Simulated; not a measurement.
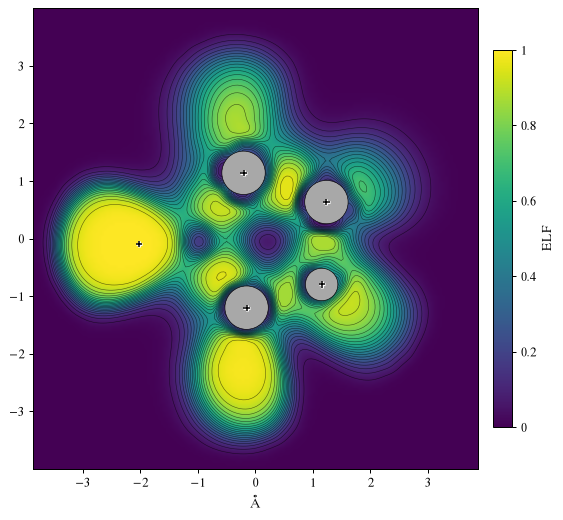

The ELF on a plane through atoms (crosses mark nuclei in the plane; grey discs cover the cores).

All numbers below come from an electronic-structure code, RKS PBE0-D4/def2-TZVPP.

Candidates:
A. C$_{4}$H$_{6}$F$_{2}$O (SMILES FC1CCOC1F)
B. C$_{3}$H$_{11}$NTi (SMILES [CH3][Ti]([CH3])([CH3])[NH2])
C. C$_{3}$H$_{11}$AsSi (SMILES CC(C)[AsH][SiH3])

> Which candidate gave the map?

Candidate A: C$_{4}$H$_{6}$F$_{2}$O on the plane of atoms C3, C4 and O5, which holds C, O and H. C–O (1.37 Å): the ELF peaks at about 0.85 between the atoms; a polar covalent bond. C–C (1.53 Å): the ELF peaks at about 0.95 between the atoms, as expected for a shared electron pair.

Time and hardware: 3 timed runs behind this (PBE0-D4/def2-TZVPP single point) took 1.6 to 5 s of wall time each, on 4 threads of AMD EPYC 9R45 or Intel Xeon 6975P-C. Shared hosts; development build.
